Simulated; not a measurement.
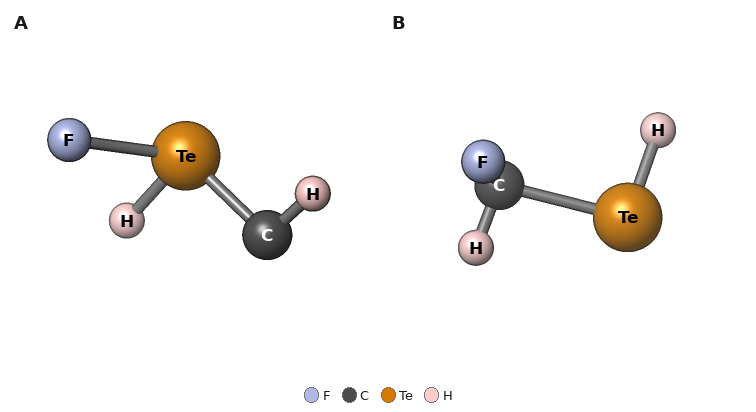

2 stationary structures of one formula. Charge −1, singlet. Geometries: PBE0-D4/def2-TZVPD. Electronic energies: RHF-CCSD(T) (frozen core)/def2-TZVPPD, without zero-point energy. No frequency run is at hand to confirm each as a minimum.

> Rank them by energy, lowest first.

B is lowest (C1); A lies 0.768 eV above it (C1).

Give E(B) − E(A) in eV at these levels too: RHF-CCSD(T) (frozen core)/def2-TZVPPD; ωB97M-V/def2-TZVPPD; PBE-D4/def2-TZVPPD; B3LYP-D4/def2-TZVPPD; PBE0-D4/def2-TZVPPD; PBE0-D4/def2-TZVPD; r2SCAN-D4/def2-TZVPPD.

| level | E(B) − E(A) (eV) |
| --- | --- |
| RHF-CCSD(T) (frozen core)/def2-TZVPPD | −0.768 |
| ωB97M-V/def2-TZVPPD | −0.961 |
| PBE-D4/def2-TZVPPD | −0.678 |
| B3LYP-D4/def2-TZVPPD | −0.814 |
| PBE0-D4/def2-TZVPPD | −0.921 |
| PBE0-D4/def2-TZVPD | −0.921 |
| r2SCAN-D4/def2-TZVPPD | −0.805 |

Cost: 14 timed runs behind this (inputs of 5 atoms) took 1.8 to 69 s of wall time each (median 3.8 s), on 2 threads of Arm Neoverse V1. The hosts were shared, and the program was a development build.
